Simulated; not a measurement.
## CH7BrGe: molecular dynamics (part 1 of 4)

System: CH7BrGe.
Method: RKS PBE0/def2-SVP.

It belongs to a series of runs on one base structure; here: dynamics from the highest image of the converged band.

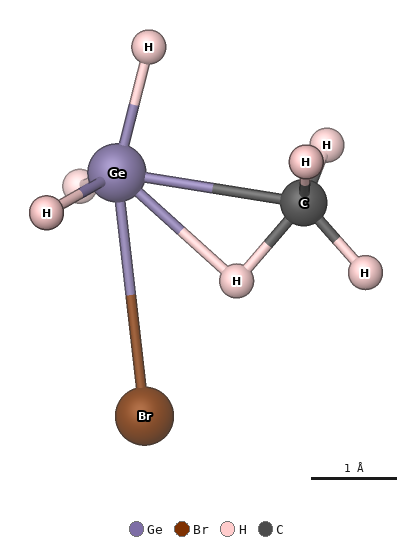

**Figure 1.** The structure as given in the input (ball-and-stick view, seen on its broad side). Sticks mark near contacts.

## Key numbers

- outcome: finished
- mean temperature over the second half: 2117 K
- trajectory: 200 steps, 100 fs
- ensemble: nve
- temperature in the input: 300.0 K
- time step: 0.5 fs
- potential energy (last step): −127682.6933 eV
- mean-field energy (last step): −127682.6933 eV
- largest force (length of the vector) (last step): 6.866 eV/Å
- hardware: 2 threads of Intel Xeon (Sapphire Rapids), 16 GiB of memory available, shared host
- wall time: 7.8 min (CPU time 15 min)
- peak memory: 0.31 GiB

## Notes

So short a trajectory is not equilibrated.

## Input file
```yaml
crystal:
  periodic: [false, false, false]
  atoms:
    - { symbol: Ge, position_ang: [-0.595983, -1.000278, -0.04862] }
    - { symbol: Br, position_ang: [2.316822, -1.152818, 0.038907] }
    - { symbol: H, position_ang: [-0.335523, -1.638203, -1.40765] }
    - { symbol: H, position_ang: [-0.417887, -1.740612, 1.271216] }
    - { symbol: H, position_ang: [-2.022111, -0.373197, -0.067283] }
    - { symbol: H, position_ang: [0.887001, 0.20552, 0.044135] }
    - { symbol: C, position_ang: [0.086633, 1.152509, 0.038136] }
    - { symbol: H, position_ang: [-0.502487, 1.37897, 0.935343] }
    - { symbol: H, position_ang: [-0.435032, 1.422621, -0.888556] }
    - { symbol: H, position_ang: [1.018568, 1.74549, 0.084273] }
basis:
  gaussian: { orbitals: def2-SVP }
hamiltonian:
  xc: pbe0
md:
  timestep: 0.5
  n_steps: 200
  ensemble: nve
  temperature: 300.0
  initial_velocities: maxwell_boltzmann
  seed: 7257
```

Run as:
```bash
dft run input.yaml --threads 2 --pin off --max-ram 3072MiB --backend cpu --events-out ev --progress --plain --runs-dir out
```

## Output
```
Engine: dft, x86_64-unknown-linux-gnu
Functional definition: PBE0
  parameter a = 0.25
  parameter kappa = 0.804
  parameter beta = 0.06672455060314922
  exchange = (1 - a)*pbe_x(kappa = kappa, mu = beta*pi^2/3) + a*exact_x
  correlation = pbe_c(beta = beta)
1224 factors; integrals over basis functions are off by at most 3.2e-4 eV
mean field evaluation 1: about -127677.6834 eV, gradient 3.8e1 eV
mean field evaluation 2: about -127676.7484 eV, gradient 4.2e1 eV
mean field evaluation 4: about -127680.8588 eV, gradient 1.6e0 eV
mean field evaluation 8: about -127680.8756 eV, gradient 1.1e-1 eV
mean field -127680.87563887 eV, -4692.1856345226 hartree, gradient 3.8e-5 eV, S^2 0.000000; 0 other end points of the search recorded, 0 dependent functions left out
the calculation of the forces begins
reference -127680.87566583 eV, -4692.1856355132 hartree; 40, 40 occupied and 73, 73 virtual orbitals, 1224 factors
md step     0: t =     0.00 fs  T =   300.0 K  F+E_penalty+E_count = -127680.87563887 eV  E_kin = 0.310224 eV  conserved = -127680.56541487 eV  (25 SCF iters)
these checks for a lower state are left out or cut short: starts, cluster_reference, orbital_swaps, neighbouring_geometries, increment
1224 factors; integrals over basis functions are off by at most 3.2e-4 eV
mean field evaluation 16: about -127680.8536 eV, gradient 1.2e0 eV
mean field -127680.86729972 eV, -4692.1853280645 hartree, gradient 4.4e-5 eV, S^2 0.000000; 0 other end points of the search recorded, 0 dependent functions left out
the calculation of the forces begins
reference -127680.86732671 eV, -4692.1853290562 hartree; 40, 40 occupied and 73, 73 virtual orbitals, 1224 factors
md step     1: t =     0.50 fs  T =   292.1 K  F+E_penalty+E_count = -127680.86729972 eV  E_kin = 0.302009 eV  conserved = -127680.56529086 eV  (25 SCF iters)
[... from here on the SCF iterations and repeated set-up lines of each step are left out, up to the last step ...]
md step     2: t =     1.00 fs  T =   270.1 K  F+E_penalty+E_count = -127680.84428151 eV  E_kin = 0.279298 eV  conserved = -127680.56498318 eV  (25 SCF iters)
md step     3: t =     1.50 fs  T =   238.7 K  F+E_penalty+E_count = -127680.81138557 eV  E_kin = 0.246811 eV  conserved = -127680.56457483 eV  (25 SCF iters)
md step     4: t =     2.00 fs  T =   203.9 K  F+E_penalty+E_count = -127680.77502298 eV  E_kin = 0.210857 eV  conserved = -127680.56416645 eV  (26 SCF iters)
md step     5: t =     2.50 fs  T =   171.9 K  F+E_penalty+E_count = -127680.74162998 eV  E_kin = 0.177779 eV  conserved = -127680.56385081 eV  (26 SCF iters)
md step     6: t =     3.00 fs  T =   147.5 K  F+E_penalty+E_count = -127680.71619814 eV  E_kin = 0.152508 eV  conserved = -127680.56368988 eV  (26 SCF iters)
md step     7: t =     3.50 fs  T =   133.0 K  F+E_penalty+E_count = -127680.70128470 eV  E_kin = 0.137582 eV  conserved = -127680.56370253 eV  (26 SCF iters)
md step     8: t =     4.00 fs  T =   128.5 K  F+E_penalty+E_count = -127680.69671528 eV  E_kin = 0.132853 eV  conserved = -127680.56386265 eV  (26 SCF iters)
md step     9: t =     4.50 fs  T =   131.4 K  F+E_penalty+E_count = -127680.69998846 eV  E_kin = 0.135877 eV  conserved = -127680.56411160 eV  (26 SCF iters)
md step    10: t =     5.00 fs  T =   138.1 K  F+E_penalty+E_count = -127680.70719979 eV  E_kin = 0.142825 eV  conserved = -127680.56437523 eV  (25 SCF iters)
md step    11: t =     5.50 fs  T =   144.7 K  F+E_penalty+E_count = -127680.71421977 eV  E_kin = 0.149639 eV  conserved = -127680.56458104 eV  (26 SCF iters)
md step    12: t =     6.00 fs  T =   148.1 K  F+E_penalty+E_count = -127680.71784579 eV  E_kin = 0.153172 eV  conserved = -127680.56467381 eV  (26 SCF iters)
md step    13: t =     6.50 fs  T =   147.0 K  F+E_penalty+E_count = -127680.71665463 eV  E_kin = 0.152021 eV  conserved = -127680.56463395 eV  (26 SCF iters)
md step    14: t =     7.00 fs  T =   142.0 K  F+E_penalty+E_count = -127680.71128206 eV  E_kin = 0.146791 eV  conserved = -127680.56449064 eV  (26 SCF iters)
md step    15: t =     7.50 fs  T =   135.0 K  F+E_penalty+E_count = -127680.70395257 eV  E_kin = 0.139636 eV  conserved = -127680.56431649 eV  (26 SCF iters)
md step    16: t =     8.00 fs  T =   128.8 K  F+E_penalty+E_count = -127680.69735504 eV  E_kin = 0.133158 eV  conserved = -127680.56419700 eV  (26 SCF iters)
md step    17: t =     8.50 fs  T =   124.9 K  F+E_penalty+E_count = -127680.69334010 eV  E_kin = 0.129155 eV  conserved = -127680.56418463 eV  (26 SCF iters)
md step    18: t =     9.00 fs  T =   123.6 K  F+E_penalty+E_count = -127680.69212751 eV  E_kin = 0.127860 eV  conserved = -127680.56426729 eV  (26 SCF iters)
md step    19: t =     9.50 fs  T =   123.9 K  F+E_penalty+E_count = -127680.69248045 eV  E_kin = 0.128103 eV  conserved = -127680.56437791 eV  (27 SCF iters)
md step    20: t =    10.00 fs  T =   124.0 K  F+E_penalty+E_count = -127680.69270782 eV  E_kin = 0.128270 eV  conserved = -127680.56443785 eV  (26 SCF iters)
md step    21: t =    10.50 fs  T =   123.3 K  F+E_penalty+E_count = -127680.69185459 eV  E_kin = 0.127452 eV  conserved = -127680.56440244 eV  (26 SCF iters)
md step    22: t =    11.00 fs  T =   122.0 K  F+E_penalty+E_count = -127680.69039902 eV  E_kin = 0.126119 eV  conserved = -127680.56428048 eV  (26 SCF iters)
md step    23: t =    11.50 fs  T =   121.9 K  F+E_penalty+E_count = -127680.69014178 eV  E_kin = 0.126017 eV  conserved = -127680.56412520 eV  (26 SCF iters)
md step    24: t =    12.00 fs  T =   125.1 K  F+E_penalty+E_count = -127680.69340944 eV  E_kin = 0.129402 eV  conserved = -127680.56400766 eV  (26 SCF iters)
md step    25: t =    12.50 fs  T =   133.4 K  F+E_penalty+E_count = -127680.70196786 eV  E_kin = 0.137980 eV  conserved = -127680.56398760 eV  (26 SCF iters)
md step    26: t =    13.00 fs  T =   147.0 K  F+E_penalty+E_count = -127680.71609735 eV  E_kin = 0.152006 eV  conserved = -127680.56409145 eV  (26 SCF iters)
md step    27: t =    13.50 fs  T =   164.3 K  F+E_penalty+E_count = -127680.73417753 eV  E_kin = 0.169875 eV  conserved = -127680.56430272 eV  (26 SCF iters)
md step    28: t =    14.00 fs  T =   182.1 K  F+E_penalty+E_count = -127680.75292481 eV  E_kin = 0.188354 eV  conserved = -127680.56457116 eV  (26 SCF iters)
md step    29: t =    14.50 fs  T =   196.6 K  F+E_penalty+E_count = -127680.76817041 eV  E_kin = 0.203341 eV  conserved = -127680.56482918 eV  (26 SCF iters)
md step    30: t =    15.00 fs  T =   203.9 K  F+E_penalty+E_count = -127680.77590796 eV  E_kin = 0.210894 eV  conserved = -127680.56501361 eV  (26 SCF iters)
md step    31: t =    15.50 fs  T =   201.4 K  F+E_penalty+E_count = -127680.77329767 eV  E_kin = 0.208220 eV  conserved = -127680.56507763 eV  (26 SCF iters)
md step    32: t =    16.00 fs  T =   188.0 K  F+E_penalty+E_count = -127680.75941772 eV  E_kin = 0.194422 eV  conserved = -127680.56499612 eV  (26 SCF iters)
md step    33: t =    16.50 fs  T =   165.3 K  F+E_penalty+E_count = -127680.73566277 eV  E_kin = 0.170893 eV  conserved = -127680.56477000 eV  (26 SCF iters)
md step    34: t =    17.00 fs  T =   136.6 K  F+E_penalty+E_count = -127680.70572540 eV  E_kin = 0.141297 eV  conserved = -127680.56442887 eV  (26 SCF iters)
md step    35: t =    17.50 fs  T =   107.4 K  F+E_penalty+E_count = -127680.67508834 eV  E_kin = 0.111049 eV  conserved = -127680.56403954 eV  (26 SCF iters)
md step    36: t =    18.00 fs  T =    83.4 K  F+E_penalty+E_count = -127680.64994491 eV  E_kin = 0.086245 eV  conserved = -127680.56369952 eV  (26 SCF iters)
md step    37: t =    18.50 fs  T =    69.8 K  F+E_penalty+E_count = -127680.63564898 eV  E_kin = 0.072135 eV  conserved = -127680.56351433 eV  (24 SCF iters)
md step    38: t =    19.00 fs  T =    69.2 K  F+E_penalty+E_count = -127680.63509340 eV  E_kin = 0.071542 eV  conserved = -127680.56355105 eV  (23 SCF iters)
md step    39: t =    19.50 fs  T =    81.1 K  F+E_penalty+E_count = -127680.64769863 eV  E_kin = 0.083900 eV  conserved = -127680.56379912 eV  (23 SCF iters)
md step    40: t =    20.00 fs  T =   101.9 K  F+E_penalty+E_count = -127680.66958932 eV  E_kin = 0.105421 eV  conserved = -127680.56416825 eV  (26 SCF iters)
md step    41: t =    20.50 fs  T =   126.2 K  F+E_penalty+E_count = -127680.69499158 eV  E_kin = 0.130465 eV  conserved = -127680.56452655 eV  (25 SCF iters)
md step    42: t =    21.00 fs  T =   148.4 K  F+E_penalty+E_count = -127680.71825030 eV  E_kin = 0.153488 eV  conserved = -127680.56476257 eV  (26 SCF iters)
md step    43: t =    21.50 fs  T =   165.1 K  F+E_penalty+E_count = -127680.73556289 eV  E_kin = 0.170736 eV  conserved = -127680.56482651 eV  (26 SCF iters)
md step    44: t =    22.00 fs  T =   175.1 K  F+E_penalty+E_count = -127680.74577903 eV  E_kin = 0.181039 eV  conserved = -127680.56473998 eV  (26 SCF iters)
md step    45: t =    22.50 fs  T =   179.4 K  F+E_penalty+E_count = -127680.75011812 eV  E_kin = 0.185548 eV  conserved = -127680.56457054 eV  (26 SCF iters)
md step    46: t =    23.00 fs  T =   180.6 K  F+E_penalty+E_count = -127680.75114417 eV  E_kin = 0.186747 eV  conserved = -127680.56439751 eV  (26 SCF iters)
md step    47: t =    23.50 fs  T =   181.1 K  F+E_penalty+E_count = -127680.75154938 eV  E_kin = 0.187273 eV  conserved = -127680.56427674 eV  (26 SCF iters)
md step    48: t =    24.00 fs  T =   182.8 K  F+E_penalty+E_count = -127680.75326713 eV  E_kin = 0.189041 eV  conserved = -127680.56422593 eV  (26 SCF iters)
md step    49: t =    24.50 fs  T =   186.6 K  F+E_penalty+E_count = -127680.75715901 eV  E_kin = 0.192928 eV  conserved = -127680.56423118 eV  (26 SCF iters)
md step    50: t =    25.00 fs  T =   192.4 K  F+E_penalty+E_count = -127680.76319375 eV  E_kin = 0.198927 eV  conserved = -127680.56426677 eV  (26 SCF iters)
md step    51: t =    25.50 fs  T =   199.7 K  F+E_penalty+E_count = -127680.77083341 eV  E_kin = 0.206522 eV  conserved = -127680.56431145 eV  (26 SCF iters)
md step    52: t =    26.00 fs  T =   207.9 K  F+E_penalty+E_count = -127680.77937097 eV  E_kin = 0.215016 eV  conserved = -127680.56435466 eV  (26 SCF iters)
md step    53: t =    26.50 fs  T =   216.4 K  F+E_penalty+E_count = -127680.78812992 eV  E_kin = 0.223741 eV  conserved = -127680.56438912 eV  (26 SCF iters)
md step    54: t =    27.00 fs  T =   224.5 K  F+E_penalty+E_count = -127680.79660148 eV  E_kin = 0.232196 eV  conserved = -127680.56440543 eV  (26 SCF iters)
md step    55: t =    27.50 fs  T =   232.3 K  F+E_penalty+E_count = -127680.80459693 eV  E_kin = 0.240203 eV  conserved = -127680.56439369 eV  (26 SCF iters)
md step    56: t =    28.00 fs  T =   239.8 K  F+E_penalty+E_count = -127680.81237497 eV  E_kin = 0.248019 eV  conserved = -127680.56435615 eV  (26 SCF iters)
md step    57: t =    28.50 fs  T =   247.8 K  F+E_penalty+E_count = -127680.82056644 eV  E_kin = 0.256247 eV  conserved = -127680.56431934 eV  (26 SCF iters)
md step    58: t =    29.00 fs  T =   256.7 K  F+E_penalty+E_count = -127680.82974347 eV  E_kin = 0.265415 eV  conserved = -127680.56432847 eV  (26 SCF iters)
md step    59: t =    29.50 fs  T =   266.2 K  F+E_penalty+E_count = -127680.83973351 eV  E_kin = 0.275314 eV  conserved = -127680.56441993 eV  (26 SCF iters)
md step    60: t =    30.00 fs  T =   275.1 K  F+E_penalty+E_count = -127680.84909948 eV  E_kin = 0.284513 eV  conserved = -127680.56458616 eV  (26 SCF iters)
md step    61: t =    30.50 fs  T =   281.0 K  F+E_penalty+E_count = -127680.85529243 eV  E_kin = 0.290530 eV  conserved = -127680.56476269 eV  (25 SCF iters)
md step    62: t =    31.00 fs  T =   281.2 K  F+E_penalty+E_count = -127680.85564543 eV  E_kin = 0.290791 eV  conserved = -127680.56485461 eV  (26 SCF iters)
md step    63: t =    31.50 fs  T =   274.7 K  F+E_penalty+E_count = -127680.84881154 eV  E_kin = 0.284024 eV  conserved = -127680.56478742 eV  (25 SCF iters)
md step    64: t =    32.00 fs  T =   262.4 K  F+E_penalty+E_count = -127680.83589285 eV  E_kin = 0.271344 eV  conserved = -127680.56454864 eV  (26 SCF iters)
md step    65: t =    32.50 fs  T =   248.0 K  F+E_penalty+E_count = -127680.82061781 eV  E_kin = 0.256417 eV  conserved = -127680.56420131 eV  (26 SCF iters)
md step    66: t =    33.00 fs  T =   236.5 K  F+E_penalty+E_count = -127680.80837802 eV  E_kin = 0.244519 eV  conserved = -127680.56385874 eV  (26 SCF iters)
md step    67: t =    33.50 fs  T =   232.9 K  F+E_penalty+E_count = -127680.80449173 eV  E_kin = 0.240856 eV  conserved = -127680.56363576 eV  (26 SCF iters)
md step    68: t =    34.00 fs  T =   240.6 K  F+E_penalty+E_count = -127680.81242971 eV  E_kin = 0.248829 eV  conserved = -127680.56360109 eV  (24 SCF iters)
md step    69: t =    34.50 fs  T =   260.1 K  F+E_penalty+E_count = -127680.83274751 eV  E_kin = 0.268995 eV  conserved = -127680.56375206 eV  (24 SCF iters)
md step    70: t =    35.00 fs  T =   289.2 K  F+E_penalty+E_count = -127680.86310511 eV  E_kin = 0.299079 eV  conserved = -127680.56402578 eV  (26 SCF iters)
md step    71: t =    35.50 fs  T =   323.8 K  F+E_penalty+E_count = -127680.89920851 eV  E_kin = 0.334872 eV  conserved = -127680.56433677 eV  (26 SCF iters)
md step    72: t =    36.00 fs  T =   359.3 K  F+E_penalty+E_count = -127680.93612871 eV  E_kin = 0.371516 eV  conserved = -127680.56461246 eV  (26 SCF iters)
md step    73: t =    36.50 fs  T =   391.3 K  F+E_penalty+E_count = -127680.96946004 eV  E_kin = 0.404652 eV  conserved = -127680.56480834 eV  (26 SCF iters)
md step    74: t =    37.00 fs  T =   416.9 K  F+E_penalty+E_count = -127680.99606254 eV  E_kin = 0.431158 eV  conserved = -127680.56490491 eV  (26 SCF iters)
md step    75: t =    37.50 fs  T =   434.7 K  F+E_penalty+E_count = -127681.01441856 eV  E_kin = 0.449523 eV  conserved = -127680.56489581 eV  (25 SCF iters)
md step    76: t =    38.00 fs  T =   444.8 K  F+E_penalty+E_count = -127681.02474852 eV  E_kin = 0.459965 eV  conserved = -127680.56478357 eV  (25 SCF iters)
md step    77: t =    38.50 fs  T =   449.1 K  F+E_penalty+E_count = -127681.02894298 eV  E_kin = 0.464357 eV  conserved = -127680.56458637 eV  (25 SCF iters)
md step    78: t =    39.00 fs  T =   450.5 K  F+E_penalty+E_count = -127681.03022272 eV  E_kin = 0.465874 eV  conserved = -127680.56434863 eV  (26 SCF iters)
md step    79: t =    39.50 fs  T =   452.8 K  F+E_penalty+E_count = -127681.03239888 eV  E_kin = 0.468259 eV  conserved = -127680.56413991 eV  (26 SCF iters)
md step    80: t =    40.00 fs  T =   459.1 K  F+E_penalty+E_count = -127681.03877738 eV  E_kin = 0.474746 eV  conserved = -127680.56403166 eV  (26 SCF iters)
md step    81: t =    40.50 fs  T =   471.0 K  F+E_penalty+E_count = -127681.05106240 eV  E_kin = 0.487000 eV  conserved = -127680.56406229 eV  (26 SCF iters)
md step    82: t =    41.00 fs  T =   488.0 K  F+E_penalty+E_count = -127681.06879445 eV  E_kin = 0.504585 eV  conserved = -127680.56420981 eV  (25 SCF iters)
md step    83: t =    41.50 fs  T =   508.0 K  F+E_penalty+E_count = -127681.08970001 eV  E_kin = 0.525301 eV  conserved = -127680.56439948 eV  (25 SCF iters)
md step    84: t =    42.00 fs  T =   528.3 K  F+E_penalty+E_count = -127681.11083899 eV  E_kin = 0.546297 eV  conserved = -127680.56454180 eV  (24 SCF iters)
md step    85: t =    42.50 fs  T =   546.8 K  F+E_penalty+E_count = -127681.12997807 eV  E_kin = 0.565400 eV  conserved = -127680.56457776 eV  (25 SCF iters)
md step    86: t =    43.00 fs  T =   562.8 K  F+E_penalty+E_count = -127681.14650108 eV  E_kin = 0.581995 eV  conserved = -127680.56450643 eV  (25 SCF iters)
md step    87: t =    43.50 fs  T =   577.4 K  F+E_penalty+E_count = -127681.16144060 eV  E_kin = 0.597060 eV  conserved = -127680.56438025 eV  (25 SCF iters)
md step    88: t =    44.00 fs  T =   592.2 K  F+E_penalty+E_count = -127681.17669892 eV  E_kin = 0.612428 eV  conserved = -127680.56427139 eV  (25 SCF iters)
md step    89: t =    44.50 fs  T =   609.0 K  F+E_penalty+E_count = -127681.19395371 eV  E_kin = 0.629722 eV  conserved = -127680.56423128 eV  (25 SCF iters)
md step    90: t =    45.00 fs  T =   628.2 K  F+E_penalty+E_count = -127681.21387018 eV  E_kin = 0.649606 eV  conserved = -127680.56426446 eV  (25 SCF iters)
md step    91: t =    45.50 fs  T =   649.5 K  F+E_penalty+E_count = -127681.23600622 eV  E_kin = 0.671672 eV  conserved = -127680.56433390 eV  (25 SCF iters)
md step    92: t =    46.00 fs  T =   672.0 K  F+E_penalty+E_count = -127681.25934027 eV  E_kin = 0.694950 eV  conserved = -127680.56439048 eV  (25 SCF iters)
md step    93: t =    46.50 fs  T =   694.9 K  F+E_penalty+E_count = -127681.28300702 eV  E_kin = 0.718605 eV  conserved = -127680.56440194 eV  (24 SCF iters)
md step    94: t =    47.00 fs  T =   718.0 K  F+E_penalty+E_count = -127681.30681133 eV  E_kin = 0.742448 eV  conserved = -127680.56436294 eV  (25 SCF iters)
md step    95: t =    47.50 fs  T =   741.8 K  F+E_penalty+E_count = -127681.33134058 eV  E_kin = 0.767052 eV  conserved = -127680.56428901 eV  (25 SCF iters)
md step    96: t =    48.00 fs  T =   767.4 K  F+E_penalty+E_count = -127681.35776223 eV  E_kin = 0.793561 eV  conserved = -127680.56420092 eV  (25 SCF iters)
md step    97: t =    48.50 fs  T =   796.3 K  F+E_penalty+E_count = -127681.38751745 eV  E_kin = 0.823403 eV  conserved = -127680.56411419 eV  (25 SCF iters)
md step    98: t =    49.00 fs  T =   829.7 K  F+E_penalty+E_count = -127681.42204876 eV  E_kin = 0.858005 eV  conserved = -127680.56404356 eV  (25 SCF iters)
md step    99: t =    49.50 fs  T =   868.9 K  F+E_penalty+E_count = -127681.46252637 eV  E_kin = 0.898514 eV  conserved = -127680.56401284 eV  (25 SCF iters)
md step   100: t =    50.00 fs  T =   914.2 K  F+E_penalty+E_count = -127681.50945111 eV  E_kin = 0.945396 eV  conserved = -127680.56405521 eV  (25 SCF iters)
md step   101: t =    50.50 fs  T =   965.0 K  F+E_penalty+E_count = -127681.56212968 eV  E_kin = 0.997931 eV  conserved = -127680.56419912 eV  (25 SCF iters)
md step   102: t =    51.00 fs  T =  1019.1 K  F+E_penalty+E_count = -127681.61826161 eV  E_kin = 1.053821 eV  conserved = -127680.56444014 eV  (25 SCF iters)
md step   103: t =    51.50 fs  T =  1072.8 K  F+E_penalty+E_count = -127681.67404564 eV  E_kin = 1.109321 eV  conserved = -127680.56472421 eV  (24 SCF iters)
```
